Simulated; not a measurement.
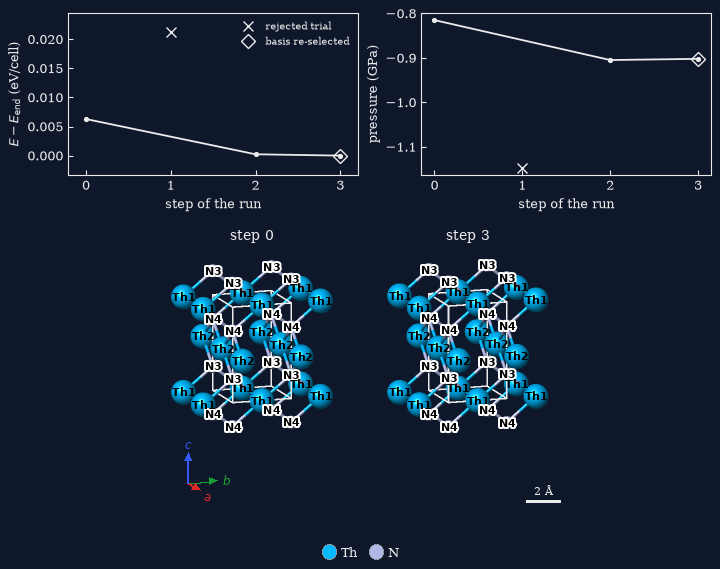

First and last geometry of a relaxation of solid ThN (built on the PtS type), with the history of the run. A ball-and-stick model of the cell of the calculation, seen slightly off an axis.

These are results of an electronic-structure code, DFT PBEsol, scalar-relativistic, plane waves, PAW, not measurements. Settings: plane-wave cutoff 420 eV; k-point mesh 8 × 8 × 6; occupations gaussian; smearing width 0.05 eV; no spin polarisation; cell relaxed at fixed volume; force threshold 0.01 eV/Å; at most 40 steps.

What do the curves and the structures tell?

Answer. It converged. The energy falls by 6.3 meV per cell of the calculation in 1 accepted move (3 points after the start). All forces vanish by symmetry, so only the cell relaxes. Pressure: −0.81 GPa at the start and −0.90 GPa at the end. The line search rejected the trial step at point 1 of the run. At 1 point the geometry stayed and the basis and grid were re-selected for the new cell (energy shift of 0.2 meV per cell of the calculation at most each time). The atoms keep their places relative to the cell (all moves are under 0.005 Å). The drawn cell changes at constant volume: a = b 3.741 → 3.721 Å (−0.5 %), c 5.906 → 5.968 Å (+1.1 %). The space group stays P4_2/mmc (No. 131). The run took 17 s on 4 threads of Arm Neoverse N1, on a shared host, peak memory 0.49 GiB.
